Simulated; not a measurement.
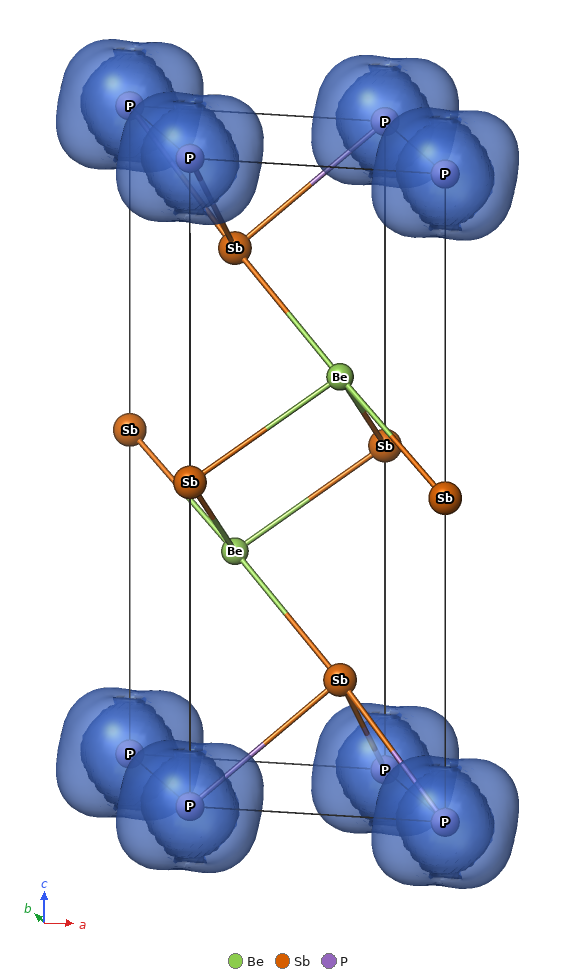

Be2Sb3P. Isosurface of the electron localisation function at 0.75 (blue), seen slightly off an axis. Only the valence region is drawn (cores and ρ < 0.01 e/Å³ removed). Sticks mark near contacts.

Space group P-3m1; a cell that goes back to a database of computed crystals (as listed there, or changed since), not necessarily the ambient phase; started from the Eu2H3Cl-164 prototype, which need not be the ambient phase.

Theory: DFT, PBEsol, plane waves, PAW.

In a PAW calculation such maps are meaningful between the atoms, not at the nuclei.

```
Be Sb P
1.0
     3.74482    0.00000    0.00000
    -1.87241    3.24311    0.00000
     0.00000    0.00000    9.28711
Be Sb P
2 3 1
Cartesian
  1.8724 1.0810 6.0560
  0.0000 2.1621 3.2311
  1.8724 1.0810 1.7126
  0.0000 2.1621 7.5745
  0.0000 0.0000 4.6436
  0.0000 0.0000 0.0000
```

Q: What do the ELF domains correspond to?

A: The ELF exceeds this value in one region wrapped around P (its valence shell), counted in one cell of 6 atoms. Any copies at cell faces, edges or corners count once. Profiles from the grid: Be–Sb (2.58 Å): the ELF peaks at about 0.75 between the atoms. Sb–P (2.76 Å): the ELF peaks at about 0.85 in the valence shell of P, 0.8 Å from its nucleus, and is about 0.60 at the midpoint.

The PBEsol relaxation behind this (6 atoms in its input) took 57 s of wall time on 2 threads of AMD EPYC 7R13 (Zen 3), with a peak memory of 0.51 GiB. Launch command: `dft run input.yaml --threads 2 --pin off --max-ram 29491MiB --backend cpu --events-out ev --progress --plain --runs-dir out`. The host was shared, and the program was a development build.
